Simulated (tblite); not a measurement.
## Geometry relaxation of C4H12GeO3Si

System: C4H12GeO3Si, SMILES CO[Si@@H]1OC[CH2][GeH2][CH2]O1.
Method: GFN2-xTB geometry optimisation, gas phase (tblite 0.8.0).

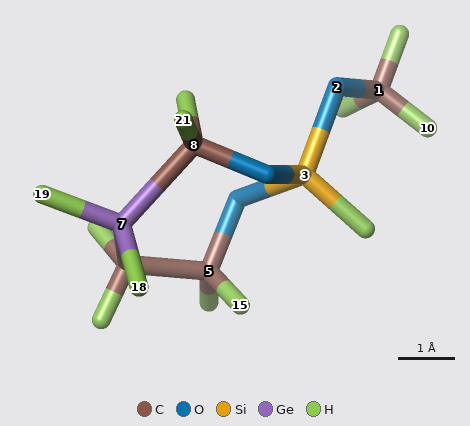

Figure 1. The structure as given in the input (stick view, seen at a tilt; atoms are numbered from 1 in the order of the input). Sticks mark near contacts.

**Input**
```
{"job": {"xc": "GFN2-xTB", "basis": "xTB", "kind": "relax"}, "charge": 0, "multiplicity": 1}
C      3.450600    -0.113300    -0.448900
O      2.491900     0.863100    -0.079100
Si     1.160200     0.056500     0.675100
O      0.304700    -0.868100    -0.531100
C     -0.810600    -1.541100     0.044600
C     -2.106200    -0.918200    -0.490100
Ge    -2.406700     0.843600     0.295400
C     -0.723300     1.834100     0.413700
O      0.112900     1.247900     1.386000
H      3.833800    -0.661800     0.439600
H      4.297600     0.403900    -0.926000
H      3.020400    -0.819500    -1.199300
H      1.630100    -0.832900     1.745800
H     -0.773400    -2.594700    -0.312000
H     -0.836000    -1.578900     1.154300
H     -2.053100    -0.816500    -1.580200
H     -2.960600    -1.567400    -0.227600
H     -2.976100     0.659300     1.730400
H     -3.425200     1.626100    -0.563300
H     -0.256700     1.930600    -0.591500
H     -0.983200     2.864300     0.745200
```

The first line tells a small driver script what to run in tblite; the rest is the geometry in Å.

Launch command:
```bash
OMP_NUM_THREADS=1 python <driver script> task.json out
```

**What the program printed**
```
step      E/eV     max force
  0    -833.40315    3.054
  1    -833.83030    1.993
  2    -834.07071    1.324
  3    -834.11784    0.567
  4    -834.15346    0.429
  5    -834.17396    0.555
  6    -834.22543    0.621
  7    -834.25264    0.403
  8    -834.27145    0.295
  9    -834.28577    0.282
 10    -834.29934    0.319
 11    -834.31205    0.264
 12    -834.32540    0.271
 13    -834.33880    0.287
 14    -834.35238    0.388
 15    -834.36445    0.305
 16    -834.37413    0.243
 17    -834.38272    0.192
 18    -834.38986    0.230
 19    -834.39553    0.202
 20    -834.39970    0.116
 21    -834.40246    0.103
 22    -834.40453    0.152
 23    -834.40648    0.153
 24    -834.40832    0.114
 25    -834.40995    0.074
 26    -834.41128    0.080
 27    -834.41233    0.075
 28    -834.41316    0.058
 29    -834.41377    0.061
 30    -834.41423    0.051
 31    -834.41465    0.057
 32    -834.41513    0.048
 33    -834.41567    0.047
 34    -834.41620    0.044
 35    -834.41666    0.048
 36    -834.41709    0.046
 37    -834.41765    0.050
 38    -834.41843    0.062
 39    -834.41936    0.063
 40    -834.42026    0.066
 41    -834.42108    0.062
 42    -834.42192    0.064
 43    -834.42286    0.063
 44    -834.42370    0.058
 45    -834.42431    0.042
 46    -834.42477    0.048
 47    -834.42526    0.049
 48    -834.42578    0.040
 49    -834.42618    0.038
 50    -834.42618    0.038
 51    -834.42633    0.035
 52    -834.42665    0.027
 53    -834.42674    0.027
 54    -834.42696    0.028
 55    -834.42710    0.028
 56    -834.42732    0.037
 57    -834.42754    0.047
 58    -834.42776    0.041
 59    -834.42792    0.027
 60    -834.42807    0.034
 61    -834.42821    0.035
 62    -834.42837    0.028
 63    -834.42848    0.021
 64    -834.42857    0.020
 65    -834.42864    0.020
 66    -834.42871    0.020
 67    -834.42879    0.020
 68    -834.42885    0.014
 69    -834.42891    0.017
 70    -834.42896    0.019
 71    -834.42904    0.024
 72    -834.42913    0.021
 73    -834.42922    0.020
 74    -834.42930    0.019
 75    -834.42938    0.024
 76    -834.42945    0.025
 77    -834.42953    0.019
 78    -834.42960    0.018
 79    -834.42967    0.021
 80    -834.42977    0.034
 81    -834.42990    0.040
 82    -834.43007    0.032
 83    -834.43022    0.028
 84    -834.43033    0.027
 85    -834.43042    0.026
 86    -834.43051    0.024
 87    -834.43060    0.019
 88    -834.43067    0.017
 89    -834.43073    0.018
 90    -834.43078    0.021
 91    -834.43084    0.024
 92    -834.43092    0.024
 93    -834.43101    0.027
 94    -834.43110    0.028
 95    -834.43119    0.027
 96    -834.43126    0.021
 97    -834.43131    0.016
 98    -834.43135    0.015
 99    -834.43139    0.016
100    -834.43143    0.017
101    -834.43146    0.013
102    -834.43149    0.009
103    -834.43150    0.009
104    -834.43152    0.012
105    -834.43154    0.013
106    -834.43156    0.008
107    -834.43157    0.007
108    -834.43157    0.008
109    -834.43158    0.009
110    -834.43159    0.008
111    -834.43160    0.005
112    -834.43160    0.004
113    -834.43160    0.005
114    -834.43161    0.006
115    -834.43161    0.006
116    -834.43162    0.005
117    -834.43162    0.005
118    -834.43163    0.006
119    -834.43164    0.007
120    -834.43165    0.008
121    -834.43166    0.008
122    -834.43167    0.008
123    -834.43168    0.008
124    -834.43169    0.009
125    -834.43170    0.009
126    -834.43171    0.007
127    -834.43173    0.010
128    -834.43174    0.013
129    -834.43176    0.012
130    -834.43178    0.012
131    -834.43180    0.009
132    -834.43182    0.009
133    -834.43183    0.009
134    -834.43184    0.007
135    -834.43185    0.007
136    -834.43186    0.007
137    -834.43186    0.007
138    -834.43187    0.006
139    -834.43188    0.005
140    -834.43188    0.004
141    -834.43188    0.004
```

**Trajectory as extended XYZ (Å, eV, eV/Å), 11 of the 12 frames kept, from step=0 to step=141**
```
21
Properties=species:S:1:pos:R:3:forces:R:3 step=0 energy=-833.40315
C     3.4506   -0.1133   -0.4489    0.3890   0.0350  -0.5090
O     2.4919    0.8631   -0.0791   -1.7350  -2.0600   1.0130
Si    1.1602    0.0565    0.6751   -0.3810   1.5700  -1.0290
O     0.3047   -0.8681   -0.5311    0.8520   1.0700   2.7310
C    -0.8106   -1.5411    0.0446   -0.5570  -0.6960  -0.8540
C    -2.1062   -0.9182   -0.4901   -0.2430  -0.4370   0.1540
Ge   -2.4067    0.8436    0.2954   -0.7010   0.2770   0.4130
C    -0.7233    1.8341    0.4137   -0.3110   1.1550  -0.2420
O     0.1129    1.2479    1.3860    1.7390  -1.8590  -1.5480
H     3.8338   -0.6618    0.4396   -0.3100   0.2420  -0.5970
H     4.2976    0.4039   -0.9260   -0.2780  -0.0350   0.1850
H     3.0204   -0.8195   -1.1993    0.3330   0.3630   0.6660
H     1.6301   -0.8329    1.7458   -0.2960   0.3680  -0.2170
H    -0.7734   -2.5947   -0.3120    0.1850   0.3550   0.1400
H    -0.8360   -1.5789    1.1543    0.2400   0.2590  -0.5760
H    -2.0531   -0.8165   -1.5802    0.0410  -0.2300   0.2110
H    -2.9606   -1.5674   -0.2276    0.3790   0.0850  -0.2720
H    -2.9761    0.6593    1.7304    0.1470   0.1230  -0.5510
H    -3.4252    1.6261   -0.5633    0.1970  -0.1950   0.2940
H    -0.2567    1.9306   -0.5915   -0.1030  -0.0400   0.6360
H    -0.9832    2.8643    0.7452    0.4140  -0.3520  -0.0450
21
Properties=species:S:1:pos:R:3:forces:R:3 step=12 energy=-834.32540
C     3.4627   -0.1398   -0.4952    0.1400  -0.0020  -0.0720
O     2.3879    0.6520   -0.0961   -0.0040  -0.0020   0.0410
Si    1.1356    0.0436    0.7101   -0.0760   0.0550   0.0340
O     0.3231   -0.8804   -0.3534   -0.0600  -0.2030   0.1380
C    -0.8272   -1.5911    0.0233   -0.2170  -0.1010   0.0000
C    -2.1018   -0.9500   -0.5089   -0.0660   0.1760   0.0310
Ge   -2.4022    0.8569    0.3152    0.0090  -0.0010  -0.0350
C    -0.7037    1.9197    0.4176   -0.2680   0.0020  -0.0420
O     0.2311    1.2691    1.2474    0.0060   0.1290  -0.1020
H     3.8811   -0.6698    0.3601    0.0660  -0.0300   0.0360
H     4.2108    0.5235   -0.9148    0.1770   0.0570  -0.1060
H     3.1558   -0.8737   -1.2398   -0.0250  -0.0160  -0.0520
H     1.4978   -0.6906    1.9155   -0.0600   0.0800   0.0190
H    -0.7197   -2.6098   -0.3658   -0.0030  -0.0330  -0.0490
H    -0.9031   -1.6463    1.1158    0.0700  -0.0720  -0.0100
H    -2.0391   -0.8512   -1.5943    0.0300   0.0080   0.0460
H    -2.9407   -1.6149   -0.2825    0.0590   0.1080  -0.0340
H    -3.0058    0.6929    1.6942    0.0580  -0.0370  -0.0400
H    -3.4465    1.6158   -0.4948    0.1130  -0.0670   0.0430
H    -0.3419    2.0437   -0.6110    0.1430   0.0110   0.1840
H    -0.8633    2.9172    0.8384   -0.0910  -0.0610  -0.0280
21
Properties=species:S:1:pos:R:3:forces:R:3 step=25 energy=-834.40995
C     3.5135   -0.1520   -0.5342   -0.0180   0.0140   0.0120
O     2.3955    0.5603   -0.0946   -0.0220  -0.0410   0.0300
Si    1.1167    0.0428    0.7404   -0.0230  -0.0480   0.0200
O     0.3268   -1.0042   -0.2225    0.0180   0.0060  -0.0360
C    -0.8772   -1.6724    0.0453    0.0590  -0.0120   0.0350
C    -2.0901   -0.9303   -0.5024    0.0390  -0.0440  -0.0420
Ge   -2.3717    0.8582    0.3174   -0.0340  -0.0380   0.0090
C    -0.7241    1.9686    0.4051   -0.0140   0.0160   0.0000
O     0.2740    1.3512    1.1727    0.0070   0.0360  -0.0080
H     3.9932   -0.6764    0.2955   -0.0370   0.0180   0.0160
H     4.2118    0.5726   -0.9529    0.0400  -0.0180  -0.0380
H     3.2407   -0.8842   -1.2970   -0.0340   0.0190   0.0110
H     1.3997   -0.5347    2.0469    0.0690  -0.0080  -0.0020
H    -0.7938   -2.6574   -0.4301   -0.0320  -0.0160  -0.0060
H    -0.9878   -1.8194    1.1245   -0.0250  -0.0120   0.0540
H    -1.9732   -0.8201   -1.5801    0.0170   0.0410  -0.0590
H    -2.9727   -1.5495   -0.3345   -0.0160   0.0030  -0.0090
H    -2.9569    0.6637    1.6944    0.0280   0.0170   0.0190
H    -3.4198    1.5948   -0.4854   -0.0150   0.0030  -0.0040
H    -0.3595    2.1783   -0.6047   -0.0100   0.0120  -0.0250
H    -0.9542    2.9269    0.8775    0.0030   0.0530   0.0240
21
Properties=species:S:1:pos:R:3:forces:R:3 step=38 energy=-834.41843
C     3.4951   -0.1563   -0.5329    0.0100  -0.0020  -0.0170
O     2.3867    0.5709   -0.0958   -0.0050  -0.0200  -0.0130
Si    1.1138    0.0462    0.7441   -0.0200   0.0270  -0.0030
O     0.3430   -1.0360   -0.1971   -0.0470   0.0040   0.0190
C    -0.8744   -1.6868    0.0540   -0.0440   0.0020  -0.0060
C    -2.0671   -0.9277   -0.5222    0.0050  -0.0030  -0.0030
Ge   -2.3689    0.8508    0.3227    0.0360  -0.0090  -0.0270
C    -0.7329    1.9831    0.4037    0.0060   0.0210  -0.0100
O     0.2772    1.3658    1.1604   -0.0250  -0.0310  -0.0470
H     3.9714   -0.6737    0.3037   -0.0240   0.0120  -0.0160
H     4.2033    0.5501   -0.9697   -0.0150  -0.0270  -0.0040
H     3.2028   -0.8946   -1.2826    0.0080   0.0010   0.0160
H     1.4449   -0.5216    2.0427   -0.0070   0.0160   0.0410
H    -0.8062   -2.6774   -0.4155    0.0270   0.0360   0.0000
H    -1.0155   -1.8304    1.1327    0.0280   0.0270  -0.0100
H    -1.9201   -0.7930   -1.5957    0.0410   0.0190   0.0210
H    -2.9620   -1.5418   -0.3961    0.0330   0.0120   0.0020
H    -2.9200    0.6664    1.7130   -0.0030  -0.0370   0.0230
H    -3.4370    1.5743   -0.4650   -0.0170   0.0110  -0.0030
H    -0.3795    2.2089   -0.6084    0.0110  -0.0280   0.0190
H    -0.9637    2.9397    0.8846    0.0020  -0.0320   0.0180
21
Properties=species:S:1:pos:R:3:forces:R:3 step=51 energy=-834.42633
C     3.4619   -0.1823   -0.5482    0.0020   0.0000   0.0020
O     2.3592    0.5676   -0.1350    0.0210   0.0200   0.0130
Si    1.1104    0.0623    0.7532    0.0030   0.0030  -0.0130
O     0.3609   -1.0610   -0.1529   -0.0180  -0.0020   0.0150
C    -0.8714   -1.6876    0.0718   -0.0180   0.0020   0.0010
C    -2.0245   -0.9079   -0.5519    0.0070   0.0010  -0.0220
Ge   -2.3670    0.8423    0.3271    0.0070  -0.0040   0.0050
C    -0.7473    1.9963    0.4038   -0.0040   0.0080   0.0060
O     0.2606    1.3738    1.1570   -0.0020  -0.0030  -0.0100
H     3.9300   -0.6693    0.3096    0.0190  -0.0210  -0.0210
H     4.1769    0.4985   -1.0118   -0.0130   0.0040  -0.0040
H     3.1631   -0.9455   -1.2694    0.0000  -0.0110   0.0180
H     1.4619   -0.4474    2.0714    0.0070   0.0030   0.0080
H    -0.8033   -2.6817   -0.3882    0.0010   0.0040   0.0080
H    -1.0424   -1.8159    1.1476    0.0020   0.0070   0.0030
H    -1.7936   -0.7363   -1.6043   -0.0070   0.0040  -0.0240
H    -2.9273   -1.5205   -0.5124    0.0170   0.0020   0.0080
H    -2.8652    0.6065    1.7302   -0.0120  -0.0210   0.0070
H    -3.4805    1.5482   -0.4146    0.0060   0.0090   0.0020
H    -0.3887    2.2347   -0.6028   -0.0080  -0.0150   0.0030
H    -0.9827    2.9423    0.9008   -0.0090   0.0110  -0.0030
21
Properties=species:S:1:pos:R:3:forces:R:3 step=76 energy=-834.42945
C     3.4629   -0.1975   -0.5527   -0.0010   0.0050  -0.0010
O     2.3853    0.5658   -0.0993   -0.0040   0.0140   0.0040
Si    1.1168    0.0749    0.7683   -0.0010  -0.0090   0.0070
O     0.3641   -1.0387   -0.1470   -0.0020  -0.0110   0.0060
C    -0.8665   -1.6705    0.0726   -0.0080   0.0030  -0.0060
C    -2.0180   -0.9037   -0.5705    0.0040   0.0100   0.0040
Ge   -2.3722    0.8336    0.3319    0.0090  -0.0210  -0.0110
C    -0.7552    1.9934    0.4112   -0.0070   0.0000  -0.0040
O     0.2695    1.3931    1.1577   -0.0020  -0.0050  -0.0020
H     3.9716   -0.6773    0.2862   -0.0050  -0.0020   0.0060
H     4.1565    0.4751   -1.0580    0.0070   0.0000  -0.0130
H     3.1289   -0.9694   -1.2481   -0.0130  -0.0070   0.0070
H     1.4474   -0.4401    2.0903    0.0060   0.0010   0.0050
H    -0.7874   -2.6702   -0.3731   -0.0010   0.0040   0.0060
H    -1.0492   -1.7844    1.1487    0.0080  -0.0060  -0.0130
H    -1.7774   -0.7279   -1.6205   -0.0030   0.0020   0.0060
H    -2.9143   -1.5260   -0.5395    0.0090   0.0100  -0.0010
H    -2.8834    0.5596    1.7243    0.0070   0.0000   0.0070
H    -3.4792    1.5623   -0.3961   -0.0030   0.0000  -0.0080
H    -0.4103    2.2218   -0.6026   -0.0060   0.0100  -0.0050
H    -0.9990    2.9431    0.8971    0.0060   0.0040   0.0050
21
Properties=species:S:1:pos:R:3:forces:R:3 step=89 energy=-834.43073
C     3.4435   -0.2115   -0.5543    0.0000   0.0010  -0.0030
O     2.3931    0.5762   -0.0777   -0.0020  -0.0070  -0.0060
Si    1.1162    0.0844    0.7779    0.0020   0.0050   0.0050
O     0.3809   -1.0388   -0.1404   -0.0030   0.0100   0.0080
C    -0.8526   -1.6669    0.0706    0.0020  -0.0030  -0.0080
C    -1.9968   -0.8969   -0.5807   -0.0010   0.0010   0.0000
Ge   -2.3698    0.8281    0.3321   -0.0060   0.0150   0.0080
C    -0.7635    2.0011    0.4143    0.0000   0.0010   0.0030
O     0.2658    1.4026    1.1565   -0.0040   0.0010   0.0010
H     3.9837   -0.6685    0.2781   -0.0040   0.0030  -0.0050
H     4.1197    0.4368   -1.1124    0.0010  -0.0040  -0.0040
H     3.0700   -1.0025   -1.2069    0.0060  -0.0040   0.0070
H     1.4346   -0.4314    2.1027    0.0080   0.0060   0.0100
H    -0.7722   -2.6665   -0.3736   -0.0040  -0.0090  -0.0030
H    -1.0417   -1.7799    1.1457   -0.0020  -0.0080  -0.0110
H    -1.7417   -0.7069   -1.6247    0.0020  -0.0090  -0.0010
H    -2.8913   -1.5217   -0.5710   -0.0010  -0.0010   0.0010
H    -2.8676    0.5455    1.7283   -0.0040  -0.0030  -0.0110
H    -3.4850    1.5487   -0.3939    0.0040  -0.0060   0.0090
H    -0.4232    2.2397   -0.5991    0.0060   0.0070   0.0100
H    -1.0112    2.9453    0.9094    0.0000   0.0030  -0.0090
21
Properties=species:S:1:pos:R:3:forces:R:3 step=102 energy=-834.43149
C     3.4307   -0.2222   -0.5573    0.0010   0.0010  -0.0010
O     2.3911    0.5774   -0.0757    0.0010   0.0030  -0.0050
Si    1.1164    0.0947    0.7895    0.0040  -0.0020   0.0010
O     0.3878   -1.0365   -0.1235   -0.0010   0.0020  -0.0070
C    -0.8464   -1.6685    0.0664   -0.0010  -0.0020  -0.0020
C    -1.9855   -0.8935   -0.5883   -0.0010  -0.0010   0.0020
Ge   -2.3658    0.8282    0.3300    0.0060  -0.0050  -0.0030
C    -0.7650    2.0100    0.4194    0.0000  -0.0020   0.0020
O     0.2624    1.4118    1.1639    0.0050   0.0010   0.0010
H     3.9909   -0.6558    0.2743    0.0000   0.0030  -0.0030
H     4.0929    0.4102   -1.1495   -0.0040   0.0010   0.0020
H     3.0431   -1.0315   -1.1785    0.0020  -0.0010   0.0060
H     1.4419   -0.4065    2.1181    0.0000   0.0010   0.0050
H    -0.7596   -2.6629   -0.3891   -0.0030  -0.0030  -0.0010
H    -1.0458   -1.7959    1.1378   -0.0080   0.0000  -0.0020
H    -1.7250   -0.7029   -1.6309    0.0020   0.0020   0.0040
H    -2.8815   -1.5165   -0.5849    0.0020  -0.0030   0.0020
H    -2.8639    0.5309    1.7222    0.0030   0.0020   0.0050
H    -3.4903    1.5401   -0.3878    0.0010   0.0070  -0.0060
H    -0.4197    2.2542   -0.5908   -0.0030  -0.0040   0.0000
H    -1.0177    2.9523    0.9155   -0.0050  -0.0010   0.0000
21
Properties=species:S:1:pos:R:3:forces:R:3 step=115 energy=-834.43161
C     3.4279   -0.2239   -0.5580   -0.0010   0.0020   0.0010
O     2.3902    0.5776   -0.0757   -0.0030   0.0010   0.0000
Si    1.1169    0.0964    0.7924   -0.0030  -0.0010  -0.0010
O     0.3878   -1.0351   -0.1203    0.0000  -0.0010   0.0010
C    -0.8460   -1.6692    0.0651    0.0020  -0.0010   0.0000
C    -1.9842   -0.8936   -0.5903    0.0010  -0.0040   0.0000
Ge   -2.3639    0.8261    0.3306   -0.0030   0.0050   0.0020
C    -0.7653    2.0095    0.4215    0.0020   0.0000   0.0010
O     0.2648    1.4152    1.1653    0.0000  -0.0010  -0.0010
H     3.9954   -0.6479    0.2735    0.0040   0.0000   0.0000
H     4.0837    0.4047   -1.1611    0.0000   0.0000  -0.0020
H     3.0376   -1.0403   -1.1679    0.0020  -0.0020   0.0020
H     1.4431   -0.4014    2.1223    0.0000  -0.0030  -0.0010
H    -0.7576   -2.6624   -0.3929    0.0020   0.0010   0.0020
H    -1.0491   -1.7994    1.1355   -0.0010  -0.0010  -0.0020
H    -1.7214   -0.6999   -1.6317    0.0010   0.0010   0.0000
H    -2.8791   -1.5179   -0.5901   -0.0030   0.0010   0.0010
H    -2.8619    0.5301    1.7236   -0.0010   0.0000  -0.0030
H    -3.4843    1.5431   -0.3892   -0.0020   0.0010   0.0000
H    -0.4213    2.2546   -0.5890   -0.0010   0.0010   0.0010
H    -1.0221    2.9508    0.9175    0.0030   0.0000  -0.0010
21
Properties=species:S:1:pos:R:3:forces:R:3 step=128 energy=-834.43174
C     3.4302   -0.2211   -0.5574    0.0010   0.0000   0.0010
O     2.3880    0.5759   -0.0777   -0.0010   0.0040  -0.0040
Si    1.1164    0.0926    0.7914    0.0020   0.0000   0.0020
O     0.3857   -1.0380   -0.1204    0.0060  -0.0080  -0.0050
C    -0.8480   -1.6717    0.0649   -0.0060   0.0030  -0.0030
C    -1.9851   -0.8934   -0.5891   -0.0090   0.0090   0.0000
Ge   -2.3647    0.8282    0.3306    0.0040  -0.0040  -0.0040
C    -0.7639    2.0088    0.4239   -0.0010  -0.0030   0.0000
O     0.2660    1.4119    1.1654    0.0000   0.0020   0.0090
H     4.0110   -0.6233    0.2757    0.0040  -0.0030  -0.0010
H     4.0724    0.4048   -1.1777    0.0000   0.0020  -0.0010
H     3.0440   -1.0522   -1.1495    0.0020  -0.0030   0.0030
H     1.4443   -0.4092    2.1193   -0.0010   0.0030   0.0030
H    -0.7606   -2.6638   -0.3955    0.0000  -0.0010  -0.0010
H    -1.0514   -1.8051    1.1347    0.0030   0.0060   0.0020
H    -1.7215   -0.6989   -1.6301   -0.0020  -0.0020   0.0000
H    -2.8815   -1.5155   -0.5894   -0.0020  -0.0020  -0.0010
H    -2.8710    0.5338    1.7204    0.0010  -0.0010   0.0060
H    -3.4802    1.5488   -0.3930   -0.0030  -0.0030  -0.0040
H    -0.4211    2.2542   -0.5870    0.0010   0.0030   0.0010
H    -1.0179    2.9502    0.9213   -0.0010  -0.0020  -0.0020
21
Properties=species:S:1:pos:R:3:forces:R:3 step=141 energy=-834.43188
C     3.4334   -0.2188   -0.5570    0.0010   0.0000  -0.0010
O     2.3866    0.5736   -0.0796    0.0010  -0.0010   0.0000
Si    1.1164    0.0879    0.7905    0.0000   0.0000  -0.0010
O     0.3853   -1.0412   -0.1236   -0.0010   0.0010   0.0020
C    -0.8505   -1.6712    0.0632    0.0010   0.0010   0.0010
C    -1.9873   -0.8913   -0.5897    0.0000  -0.0030   0.0000
Ge   -2.3659    0.8296    0.3297    0.0000   0.0020   0.0000
C    -0.7626    2.0064    0.4275    0.0020   0.0010   0.0010
O     0.2644    1.4049    1.1697   -0.0010  -0.0020   0.0020
H     4.0314   -0.5953    0.2761   -0.0020   0.0000   0.0010
H     4.0583    0.4029   -1.1988    0.0000   0.0010  -0.0010
H     3.0521   -1.0679   -1.1265   -0.0010   0.0010   0.0020
H     1.4440   -0.4135    2.1187    0.0020  -0.0020  -0.0010
H    -0.7659   -2.6644   -0.3959   -0.0010   0.0030   0.0000
H    -1.0521   -1.8023    1.1337   -0.0010   0.0020  -0.0010
H    -1.7248   -0.6966   -1.6310    0.0010  -0.0030   0.0000
H    -2.8841   -1.5129   -0.5895   -0.0010  -0.0020  -0.0010
H    -2.8769    0.5369    1.7186    0.0030   0.0000  -0.0020
H    -3.4784    1.5496   -0.3996   -0.0010   0.0010   0.0010
H    -0.4169    2.2536   -0.5819   -0.0010   0.0010   0.0000
H    -1.0153    2.9471    0.9267    0.0000   0.0000   0.0000
```

**Results in brief**

- outcome: converged
- total energy: −834.4319 eV
- hardware: 1 CPU thread, shared host
- wall time: 1.3 s
- peak memory: 0.22 GiB

Hardware: one thread of Arm Neoverse V1. The machine was shared with other jobs.
